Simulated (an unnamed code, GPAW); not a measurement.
# Geometry or basis: what sets the conductance of ethane-1,2-diamine between two Au chains

How well does ethane-1,2-diamine between two Au chains conduct once its atoms have relaxed, and how much do cheaper levels lose?

Program: GPAW 26.7.0 and the unnamed code. Level of theory: unnamed-code plane waves; relaxation of the junction with the lead ends held, in the first sound run; inputs show where later runs differ. Results are calculated unless marked as measured.

**1. The starting structure**

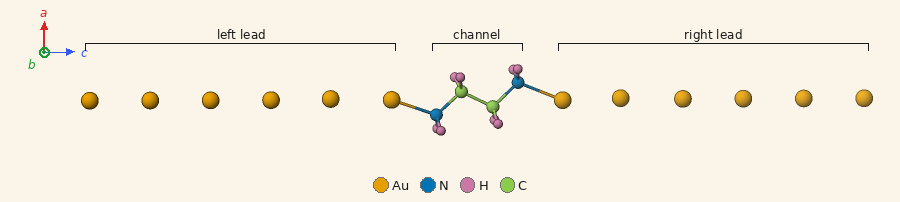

The starting structure, seen from the side, with the c axis across the page (gold orange, nitrogen blue, hydrogen pink, carbon green).

The cell holds 24 atoms: 12 Au, 2 N, 8 H and 2 C. Its edges and angles: a = 9.060 Å, b = 9.000 Å, c = 35.929 Å, α = 90.0°, β = 90.0°, γ = 90.0°. Regions: left lead, 6 atoms (6 Au); channel, 12 atoms (2 N, 8 H and 2 C); right lead, 6 atoms (6 Au). Vacuum lies along a and b. The structure is stacked along c, and the current runs across the ab planes.

**2. Relaxing the atoms**

Transmission follows bond lengths closely, so the atoms between the held lead ends are relaxed first, from a slightly shaken start that lets symmetry break.

Input file input.yaml:

```yaml
crystal:
  lattice:
    - [9.0599699127, 0.0, 0.0]
    - [0.0, 9.0, 0.0]
    - [0.0, 0.0, 35.9293290051]
  atoms:
    - { symbol: Au, position: [0.5, 0.5, 0.0361821397] }
    - { symbol: Au, position: [0.5, 0.5, 0.108546419] }
    - { symbol: Au, position: [0.5, 0.5, 0.1809106983] }
    - { symbol: Au, position: [0.5, 0.5, 0.2532749776] }
    - { symbol: Au, position: [0.5044726881, 0.5011436353, 0.3246681922] }
    - { symbol: Au, position: [0.4993805085, 0.4988684513, 0.3978134328] }
    - { symbol: "N", position: [0.4277105045, 0.4957366265, 0.451526303] }
    - { symbol: H, position: [0.3549863034, 0.5897718169, 0.4541902525] }
    - { symbol: H, position: [0.3609197529, 0.4072958594, 0.454926751] }
    - { symbol: H, position: [0.6073362066, 0.5947746206, 0.4772979234] }
    - { symbol: H, position: [0.6033744698, 0.4034932552, 0.4761423173] }
    - { symbol: C, position: [0.5370432861, 0.4940991972, 0.481443125] }
    - { symbol: C, position: [0.4654482569, 0.5045237384, 0.5188793266] }
    - { symbol: H, position: [0.3869407508, 0.5933927775, 0.5225348327] }
    - { symbol: H, position: [0.4003759008, 0.4039542572, 0.5238328354] }
    - { symbol: H, position: [0.6383717156, 0.4078276814, 0.5462722573] }
    - { symbol: H, position: [0.6451513149, 0.5885181529, 0.5463076599] }
    - { symbol: "N", position: [0.5796337023, 0.497091423, 0.54925346] }
    - { symbol: Au, position: [0.4955481402, 0.4992142275, 0.6026890146] }
    - { symbol: Au, position: [0.5039488347, 0.4953609332, 0.6722522352] }
    - { symbol: Au, position: [0.5, 0.5, 0.7467250224] }
    - { symbol: Au, position: [0.5, 0.5, 0.8190893017] }
    - { symbol: Au, position: [0.5, 0.5, 0.891453581] }
    - { symbol: Au, position: [0.5, 0.5, 0.9638178603] }
kpoints:
  mp_grid: { grid: [1, 1, 2] }
hamiltonian:
  xc: pbe
scf:
  occupations: { method: fermi_dirac, width: 0.1 }
relax:
  f_tol: 0.03
  max_steps: 80
  constraints: [{ sites: [0, 1, 2, 3, 20, 21, 22, 23] }]
```

Started as:

```bash
> dft run input.yaml --threads 4 --pin off --max-ram 8192MiB --backend cpu --events-out ev --progress --plain --runs-dir out
```

Numbers of over 12 decimals in the logs are rounded to 6 here.

The log of the run:

```text
Engine: dft, aarch64-unknown-linux-gnu
Pseudopotentials: kind: paw
Pseudopotential: Au, paw, valence charge 19, recommended cutoff 420 eV (normal), Au.paw
Pseudopotential: N, paw, valence charge 5, recommended cutoff 420 eV (normal), N.paw
Pseudopotential: H, paw, valence charge 1, recommended cutoff 420 eV (normal), H.paw
Pseudopotential: C, paw, valence charge 4, recommended cutoff 420 eV (normal), C.paw
Functional definition: PBE
  parameter kappa = 0.804
  parameter beta = 0.066725
  exchange = pbe_x(kappa = kappa, mu = beta*pi^2/3)
  correlation = pbe_c(beta = beta)
Crystal: 24 atoms, lattice volume = 2929.668 Å³
Basis set: ecut = 420 eV, 57221 PW (Γ), exchange–correlation on 128×128×486 points (8 copies of the dense FFT grid, shifted against one another)
Bands: 153, of which v1, the nominal top of the filled ones, is band 127 counted from 1 (126 counted from 0)
Symmetry: 1 space group operations
Space group: P1 (ITA 1), of the structure as read, at distance tolerance 1.4e-4 Å
k-points: 2
Non-local potential: Au, projectors of the file, l = 0: 3, l = 1: 2, l = 2: 2, l = 3: 1
Non-local potential: N, projectors of the file, l = 0: 2, l = 1: 2, l = 2: 1
Non-local potential: H, projectors of the file, l = 0: 2, l = 1: 1
Non-local potential: C, projectors of the file, l = 0: 2, l = 1: 2, l = 2: 1
PAW form: soft (Blöchl's): semilocal exchange-correlation on the pseudo side does not see the compensation charge
PAW one-centre angular grid: Au, 590 points (default); XC on 64 Gauss nodes
PAW one-centre angular grid: N, 110 points (default); XC on 64 Gauss nodes
PAW one-centre angular grid: H, 110 points (default); XC on 64 Gauss nodes
PAW one-centre angular grid: C, 110 points (default); XC on 64 Gauss nodes
Initial density: superposition of atomic densities (neutral atoms: chi_scale 0, normalization atom), corrected by the library's trained network
Initial wavefunctions: pseudopotential atomic-orbital guess
Functional: x = pbe(κ = 0.804, μ = 0.219515), c = pbe(β = 0.066725)
SCF iter   1: F=—  HF=-159174.164976 eV  |F-HF|=—  |Δ(HF+E_count)|=         —  Δρ=5.06e-3  dr2=7.83e0  ethr=1.77e-3  ⟨swp⟩=8.5  Hψ=1345  notcnv=0  defer=4
preconditioner: auto → LDOS  [insulator: Δε(μ)=0.252 eV  Ē_g=6.796 eV  σ=0.100 eV  W_gap=0.55  n_scr=304 (ndim 8)  ℏωp=8.5 eV  f_vac=0.781  D(μ)=7.18/eV (n_scr^D=6)  ε∞_Penn≈2.6  β→1.0]
SCF iter   2: F=—  HF=-159173.507306 eV  |F-HF|=—  |Δ(HF+E_count)|=   6.58e-1  Δρ=4.74e-3  dr2=9.52e-1  ethr=1.77e-3  ⟨swp⟩=3.0  Hψ=609  notcnv=0  defer=34
SCF iter   3: F=—  HF=-159173.435785 eV  |F-HF|=—  |Δ(HF+E_count)|=   7.15e-2  Δρ=2.80e-3  dr2=3.29e-1  ethr=3.75e-4  ⟨swp⟩=3.0  Hψ=611  notcnv=0  defer=32
SCF iter   4: F=—  HF=-159173.377125 eV  |F-HF|=—  |Δ(HF+E_count)|=   5.87e-2  Δρ=5.55e-4  dr2=1.87e-2  ethr=1.29e-4  ⟨swp⟩=2.0  Hψ=515  notcnv=0  defer=32
SCF iter   5: F=—  HF=-159173.381320 eV  |F-HF|=—  |Δ(HF+E_count)|=   4.20e-3  Δρ=3.28e-4  dr2=7.41e-3  ethr=7.38e-6  ⟨swp⟩=3.0  Hψ=506  notcnv=0  defer=32
SCF iter   6: F=—  HF=-159173.380834 eV  |F-HF|=—  |Δ(HF+E_count)|=   4.86e-4  Δρ=1.17e-4  dr2=1.19e-3  ethr=2.92e-6  ⟨swp⟩=2.0  Hψ=424  notcnv=0  defer=32
SCF iter   7: F=—  HF=-159173.380856 eV  |F-HF|=—  |Δ(HF+E_count)|=   2.17e-5  Δρ=6.30e-5  dr2=2.90e-4  ethr=4.67e-7  ⟨swp⟩=2.0  Hψ=417  notcnv=0  defer=32
SCF iter   8: F=—  HF=-159173.380877 eV  |F-HF|=—  |Δ(HF+E_count)|=   2.12e-5  Δρ=3.15e-5  dr2=6.91e-5  ethr=1.14e-7  ⟨swp⟩=2.0  Hψ=408  notcnv=0  defer=32
SCF iter   9: F=-159173.380893 eV  HF=-159173.380894 eV  |F-HF|=9.09e-7  |Δ(HF+E_count)|=   1.76e-5  Δρ=1.46e-5  dr2=1.42e-5  ethr=8.86e-9  ⟨swp⟩=5.0  Hψ=975  notcnv=0
SCF 1 converged in 9 iterations: F = -159173.380893 eV  dr2 = 1.42e-5
  greatest PAW one-centre occupation: 1.000 electrons in one spin orbital (limit 2), on the Au atom at site 5 (counted from 0), in its partial waves of l = 0
relax step   1: F+E_penalty+E_count = -159173.38089347 eV  Δ(F+E_penalty+E_count) = +0.000e0 eV  max|allowed force component| = 3.505e0 eV/Å  Δτ_max = 0.0000 Å  (9 SCF iters, dr2 threshold 2.25e-5 eV, accepted)
Initial density: handed on by an earlier stage of this run
Initial wavefunctions: those handed on with the density
iter 1 solved again at ethr=1.27e-4 eV; its pass at ethr=3.10e-3 eV (dr2=3.23e-1 eV) is discarded
SCF iter   1: F=—  HF=-159173.973463 eV  |F-HF|=—  |Δ(HF+E_count)|=         —  Δρ=4.40e-3  dr2=3.87e-1  ethr=1.27e-4  ⟨swp⟩=2.0  Hψ=1038  notcnv=0  defer=28
eigensolver tolerance schedule calibrated: the retry pair's looser diagonalisation under-reported the residual by θ = 0.17 (0.12/decade); ethr = c·dr2/N_el runs at the constant in force after the calibration composes with the one it found (an armed cap, an earlier calibration), c = 6.9e-2
preconditioner: auto → LDOS  [metal: Δε(μ)=0.039 eV  Ē_g=6.509 eV  σ=0.100 eV  W_gap=0.10  n_scr=304 (ndim 8)  ℏωp=8.5 eV  f_vac=0.783  D(μ)=13.19/eV (n_scr^D=38)  β→1.0]
SCF iter   2: F=—  HF=-159173.961682 eV  |F-HF|=—  |Δ(HF+E_count)|=   1.18e-2  Δρ=2.09e-3  dr2=2.08e-1  ethr=1.06e-4  ⟨swp⟩=3.0  Hψ=644  notcnv=0  defer=28
SCF iter   3: F=—  HF=-159173.907661 eV  |F-HF|=—  |Δ(HF+E_count)|=   5.40e-2  Δρ=6.82e-4  dr2=2.88e-2  ethr=5.69e-5  ⟨swp⟩=3.0  Hψ=608  notcnv=0  defer=30
SCF iter   4: F=—  HF=-159173.902495 eV  |F-HF|=—  |Δ(HF+E_count)|=   5.17e-3  Δρ=1.65e-4  dr2=1.47e-3  ethr=7.86e-6  ⟨swp⟩=2.0  Hψ=504  notcnv=0  defer=30
SCF iter   5: F=—  HF=-159173.902435 eV  |F-HF|=—  |Δ(HF+E_count)|=   5.98e-5  Δρ=6.13e-5  dr2=3.49e-4  ethr=4.01e-7  ⟨swp⟩=2.0  Hψ=500  notcnv=0  defer=30
SCF iter   6: F=-159173.902409 eV  HF=-159173.902459 eV  |F-HF|=4.98e-5  |Δ(HF+E_count)|=   2.31e-5  Δρ=3.28e-5  dr2=9.37e-5  ethr=2.73e-8  ⟨swp⟩=3.0  Hψ=1093  notcnv=0
SCF 2 converged in 6 iterations: F = -159173.902409 eV  dr2 = 9.37e-5
  greatest PAW one-centre occupation: 1.000 electrons in one spin orbital (limit 2), on the Au atom at site 18 (counted from 0), in its partial waves of l = 0
relax step   2: F+E_penalty+E_count = -159173.90240880 eV  Δ(F+E_penalty+E_count) = -5.215e-1 eV  max|allowed force component| = 1.591e0 eV/Å  Δτ_max = 0.1920 Å  (6 SCF iters, dr2 threshold 1.00e-4 eV, accepted)
SCF iter   1: F=—  HF=-159174.255693 eV  |F-HF|=—  |Δ(HF+E_count)|=         —  Δρ=3.92e-3  dr2=3.47e-1  ethr=1.41e-3  ⟨swp⟩=4.5  Hψ=663  notcnv=0  defer=30
preconditioner: auto → LDOS  [metal: Δε(μ)=0.227 eV  Ē_g=6.471 eV  σ=0.100 eV  W_gap=0.45  n_scr=304 (ndim 8)  ℏωp=8.5 eV  f_vac=0.782  D(μ)=11.66/eV (n_scr^D=28)  β→1.0]
SCF iter   2: F=—  HF=-159174.253691 eV  |F-HF|=—  |Δ(HF+E_count)|=   2.00e-3  Δρ=1.96e-3  dr2=2.20e-1  ethr=1.37e-4  ⟨swp⟩=3.0  Hψ=603  notcnv=0  defer=32
[...]
relax step   9: F+E_penalty+E_count = -159174.63761897 eV  Δ(F+E_penalty+E_count) = -7.458e-3 eV  max|allowed force component| = 1.966e-1 eV/Å  Δτ_max = 0.1987 Å  (6 SCF iters, dr2 threshold 1.11e-5 eV, accepted)
relax step  10: F+E_penalty+E_count = -159174.65470199 eV  Δ(F+E_penalty+E_count) = -1.708e-2 eV  max|allowed force component| = 5.515e-2 eV/Å  Δτ_max = 0.2000 Å  (6 SCF iters, dr2 threshold 3.87e-5 eV, accepted)
relax step  11: F+E_penalty+E_count = -159174.66046252 eV  Δ(F+E_penalty+E_count) = -5.761e-3 eV  max|allowed force component| = 5.338e-2 eV/Å  Δτ_max = 0.1935 Å  (9 SCF iters, accepted)
relax step  12: F+E_penalty+E_count = -159174.66418122 eV  Δ(F+E_penalty+E_count) = -3.719e-3 eV  max|allowed force component| = 7.940e-2 eV/Å  Δτ_max = 0.1927 Å  (9 SCF iters, accepted)
relax step  13: F+E_penalty+E_count = -159174.66682954 eV  Δ(F+E_penalty+E_count) = -2.648e-3 eV  max|allowed force component| = 7.252e-2 eV/Å  Δτ_max = 0.1315 Å  (6 SCF iters, dr2 threshold 5.91e-6 eV, accepted)
relax step  14: F+E_penalty+E_count = -159174.67004065 eV  Δ(F+E_penalty+E_count) = -3.211e-3 eV  max|allowed force component| = 5.598e-2 eV/Å  Δτ_max = 0.1791 Å  (7 SCF iters, dr2 threshold 4.39e-6 eV, accepted)
relax step  15: F+E_penalty+E_count = -159174.67211569 eV  Δ(F+E_penalty+E_count) = -2.075e-3 eV  max|allowed force component| = 3.225e-2 eV/Å  Δτ_max = 0.1212 Å  (7 SCF iters, dr2 threshold 1.87e-6 eV, accepted)
relax step  16: F+E_penalty+E_count = -159174.67281986 eV  Δ(F+E_penalty+E_count) = -7.042e-4 eV  max|allowed force component| = 5.889e-2 eV/Å  Δτ_max = 0.1593 Å  (9 SCF iters, accepted)
relax step  17: F+E_penalty+E_count = -159174.67419062 eV  Δ(F+E_penalty+E_count) = -1.371e-3 eV  max|allowed force component| = 2.562e-2 eV/Å  Δτ_max = 0.0324 Å  (6 SCF iters, dr2 threshold 1.15e-6 eV, accepted)
relax step  18: F+E_penalty+E_count = -159174.67419105 eV  Δ(F+E_penalty+E_count) = -4.313e-7 eV  max|allowed force component| = 2.562e-2 eV/Å  Δτ_max = 0.0000 Å  (3 SCF iters, accepted)
relax step  19: F+E_penalty+E_count = -159174.67482180 eV  Δ(F+E_penalty+E_count) = -6.308e-4 eV  max|allowed force component| = 1.936e-2 eV/Å  Δτ_max = 0.0514 Å  (7 SCF iters, accepted)
relax step  20: F+E_penalty+E_count = -159174.67535851 eV  Δ(F+E_penalty+E_count) = -5.367e-4 eV  max|allowed force component| = 1.743e-2 eV/Å  Δτ_max = 0.1008 Å  (7 SCF iters, accepted)
SCF iter   1: F=—  HF=-159174.678832 eV  |F-HF|=—  |Δ(HF+E_count)|=         —  Δρ=1.24e-3  dr2=2.27e-2  ethr=8.48e-5  ⟨swp⟩=3.5  Hψ=805  notcnv=0  defer=25
preconditioner: auto → LDOS  [insulator: Δε(μ)=0.267 eV  Ē_g=6.423 eV  σ=0.100 eV  W_gap=0.54  n_scr=304 (ndim 8)  ℏωp=8.5 eV  f_vac=0.781  D(μ)=10.32/eV (n_scr^D=28)  ε∞_Penn≈2.8  β→1.0]
SCF iter   2: F=—  HF=-159174.679665 eV  |F-HF|=—  |Δ(HF+E_count)|=   8.33e-4  Δρ=5.89e-4  dr2=1.72e-2  ethr=8.95e-6  ⟨swp⟩=3.0  Hψ=593  notcnv=0  defer=25
SCF iter   3: F=—  HF=-159174.674488 eV  |F-HF|=—  |Δ(HF+E_count)|=   5.18e-3  Δρ=1.54e-4  dr2=1.37e-3  ethr=6.76e-6  ⟨swp⟩=2.0  Hψ=499  notcnv=0  defer=25
SCF iter   4: F=—  HF=-159174.674164 eV  |F-HF|=—  |Δ(HF+E_count)|=   3.25e-4  Δρ=3.89e-5  dr2=4.37e-5  ethr=5.38e-7  ⟨swp⟩=2.0  Hψ=503  notcnv=0  defer=25
SCF iter   5: F=—  HF=-159174.675576 eV  |F-HF|=—  |Δ(HF+E_count)|=   1.41e-3  Δρ=8.77e-6  dr2=1.65e-6  ethr=1.72e-8  ⟨swp⟩=3.0  Hψ=521  notcnv=0  defer=25
SCF iter   6: F=—  HF=-159174.675576 eV  |F-HF|=—  |Δ(HF+E_count)|=   4.16e-7  Δρ=2.41e-6  dr2=2.13e-7  ethr=6.51e-10  ⟨swp⟩=2.0  Hψ=511  notcnv=0  defer=25
SCF iter   7: F=-159174.675576 eV  HF=-159174.675576 eV  |F-HF|=3.09e-9  |Δ(HF+E_count)|=   1.07e-7  Δρ=8.52e-7  dr2=3.90e-8  ethr=3.94e-11  ⟨swp⟩=5.0  Hψ=972  notcnv=0
SCF 21 converged in 7 iterations: F = -159174.675576 eV  dr2 = 3.90e-8
relax step  21: F+E_penalty+E_count = -159174.67557645 eV  Δ(F+E_penalty+E_count) = -2.179e-4 eV  max|allowed force component| = 1.971e-2 eV/Å  Δτ_max = 0.0583 Å  (7 SCF iters, accepted)
SCF converged after 7 iterations
Free energy (F): -159174.675576 eV
Harris-Foulkes:  -159174.675576 eV  (|F-HF|=3.09e-9)
Internal energy: -159174.311106 eV  (E = F + TS)
E sigma→0 (E₀):  -159174.493341 eV
Entropy (-TS):   -0.364471 eV (-15.186 meV/atom)
Fermi energy:    -3.542699 eV
--- Per-component energies (eV) ---
  E_band       = -7801.927717
  E_kinetic    = 7822.715074
  E_local      = -80835.932257  (includes V_loc(G=0)·N_el)
  E_nonlocal   = 1056.741995
  E_hartree    = 36104.876697
  E_xc         = -3000.126361
  E_vxc        = -3630.559767  (∫ρ·V_xc dr)
  E_paw        = -116952.387943  (= ΣΔE_a)
  E_vpaw       = -4424.655081  (= ΣTr[D̂ρ^β])
  E_aug_tail   = 0.006671  (compensation charges beyond the density's cutoff)
  E_ewald      = -3370.204982
  E_smearing   = -0.364471  (= −TS)
  E_closure    = 0.000000  (closes the sum)
  Σ components = -159174.675576   (vs F -159174.675576, Δ=0.00e0)
--- Forces (eV/Å), atoms counted from 1 ---
  atom   1  Au     0.00029337     0.00240082     0.04011780
  atom   2  Au     0.01898371     0.00283646    -0.11011078
  atom   3  Au     0.07921527    -0.00079944     0.25342317
  atom   4  Au    -0.09401388    -0.00842463     0.13172313
  atom   5  Au    -0.00593759    -0.00037264    -0.00041831
  atom   6  Au     0.00382994     0.00075803     0.00018210
  atom   7  N     -0.01085832     0.00575340     0.00964762
  atom   8  H      0.01317666    -0.01091316    -0.00109262
  atom   9  H      0.00532952     0.00961842     0.00212003
  atom  10  H     -0.00861701    -0.01127114    -0.00346907
  atom  11  H     -0.00843081     0.01436433     0.00155591
  atom  12  C     -0.00092350    -0.00180033    -0.00810262
  atom  13  C      0.01516585    -0.00250172     0.01557340
  atom  14  H     -0.00119194     0.00449095    -0.00099965
  atom  15  H     -0.00259533    -0.00050156    -0.00201915
  atom  16  H      0.00410176    -0.00754864    -0.00001252
  atom  17  H      0.00121460     0.00784091    -0.00479670
  atom  18  N     -0.01971152    -0.00141729    -0.01030474
  atom  19  Au    -0.00080538    -0.00145248     0.00533977
  atom  20  Au     0.01077315     0.00417803    -0.00197638
  atom  21  Au     0.09288025     0.02954757    -0.13434695
  atom  22  Au    -0.07100204    -0.03226194    -0.25250727
  atom  23  Au    -0.01951846    -0.00477945     0.11081881
  atom  24  Au    -0.00127466     0.00225796    -0.04038381
  max |Σ_I F_I| component: 8.36e-5 eV/Å
--- Relaxed structure (21 steps of the walk, 21 accepted, 0 SCFs on fresh bases) ---
  F+E_penalty+E_count = -159174.67557645 eV   max|allowed force component| = 1.971e-2 eV/Å
  atoms:
    - { symbol: Au, position: [0.5, 0.5, 0.0361821397] }
    - { symbol: Au, position: [0.5, 0.5, 0.108546419] }
    - { symbol: Au, position: [0.5, 0.5, 0.1809106983] }
    - { symbol: Au, position: [0.5, 0.5, 0.253275] }
    - { symbol: Au, position: [0.614266, 0.501611, 0.321103] }
    - { symbol: Au, position: [0.529493, 0.490190, 0.388947] }
    - { symbol: N, position: [0.451203, 0.476006, 0.448386] }
    - { symbol: H, position: [0.369200, 0.554258, 0.449140] }
    - { symbol: H, position: [0.399931, 0.374645, 0.448890] }
    - { symbol: H, position: [0.603824, 0.601179, 0.479150] }
    - { symbol: H, position: [0.636316, 0.407515, 0.478945] }
    - { symbol: C, position: [0.549496, 0.492315, 0.481285] }
    - { symbol: C, position: [0.468441, 0.477894, 0.518995] }
    - { symbol: H, position: [0.380686, 0.561692, 0.521162] }
    - { symbol: H, position: [0.415251, 0.368554, 0.521239] }
    - { symbol: H, position: [0.648782, 0.418571, 0.551455] }
    - { symbol: H, position: [0.615767, 0.597713, 0.551596] }
    - { symbol: N, position: [0.565841, 0.495726, 0.552014] }
    - { symbol: Au, position: [0.484415, 0.479341, 0.611113] }
    - { symbol: Au, position: [0.397233, 0.456300, 0.678589] }
    - { symbol: Au, position: [0.5, 0.5, 0.746725] }
    - { symbol: Au, position: [0.5, 0.5, 0.819089] }
    - { symbol: Au, position: [0.5, 0.5, 0.891454] }
    - { symbol: Au, position: [0.5, 0.5, 0.9638178603] }
```

Run time: 8 min. Hardware: 4 threads of Arm Neoverse N1, shared host; peak memory 4.1 GiB; 31 min of CPU time.

Relaxation path:

| step | energy less that of the first step (eV) | largest force component (eV/Å) |
| --- | --- | --- |
| 1 | 0.0000 | 3.5046 |
| 2 | -0.5215 | 1.5911 |
| 3 | -0.8100 | 0.5414 |
| 4 | -0.9809 | 0.3902 |
| 5 | -1.1010 | 0.3706 |
| 6 | -1.1855 | 0.1366 |
| 7 | -1.2309 | 0.0818 |
| 8 | -1.2493 | 0.1756 |
| 9 | -1.2567 | 0.1966 |
| 10 | -1.2738 | 0.0552 |
| 11 | -1.2796 | 0.0534 |
| 12 | -1.2833 | 0.0794 |
| 13 | -1.2859 | 0.0725 |
| 14 | -1.2891 | 0.0560 |
| 15 | -1.2912 | 0.0323 |
| 16 | -1.2919 | 0.0589 |
| 17 | -1.2933 | 0.0256 |
| 18 | -1.2933 | 0.0256 |
| 19 | -1.2939 | 0.0194 |
| 20 | -1.2945 | 0.0174 |
| 21 | -1.2947 | 0.0197 |

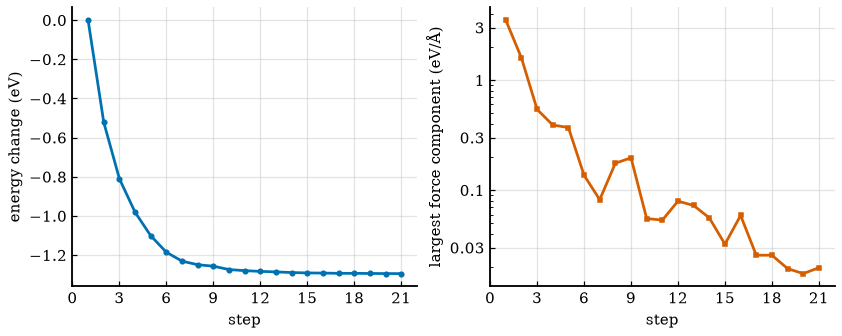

Energy and largest force along the relaxation.

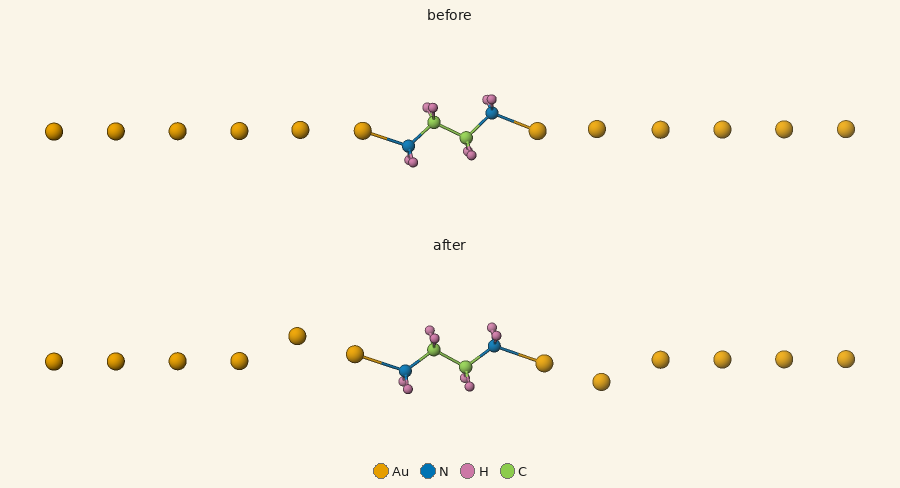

Before and after, at one scale.

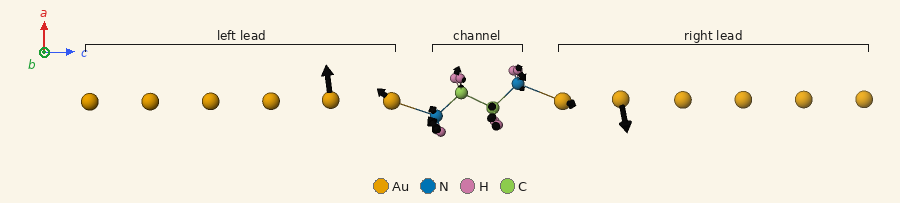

Displacements in the relaxation, exaggerated; the longest in the cell stands for 1.05 Å.

The atoms that moved most (Å):

| atom | dx | dy | dz | length |
| --- | --- | --- | --- | --- |
| Au20 | -0.967 | -0.352 | 0.228 | 1.054 |
| Au5 | 0.995 | 0.004 | -0.128 | 1.003 |
| H9 | 0.353 | -0.294 | -0.217 | 0.508 |
| Au6 | 0.273 | -0.078 | -0.319 | 0.427 |
| H8 | 0.129 | -0.320 | -0.181 | 0.389 |
| Au19 | -0.101 | -0.179 | 0.303 | 0.366 |
| H15 | 0.135 | -0.319 | -0.093 | 0.358 |
| H17 | -0.266 | 0.083 | 0.190 | 0.337 |

This step gave:

| Item | Value |
| --- | --- |
| free energy | -159174.6756 eV |
| smearing term TS | 0.3645 eV |
| symmetry operations | 1 |

The relaxation lowered the energy of the cell by 1.29 eV.

(Continued in part 2 of 4.)

[Logs are printed without paths, hosts, clocks, repeated set-up lines and the standing remarks that a program may print on its own settings, such as how far it seeks lower states.]

[Hosts, paths, dates, database ids (printed as entryN), source tags and the programs' standing remarks are cut or masked in the printed files.]
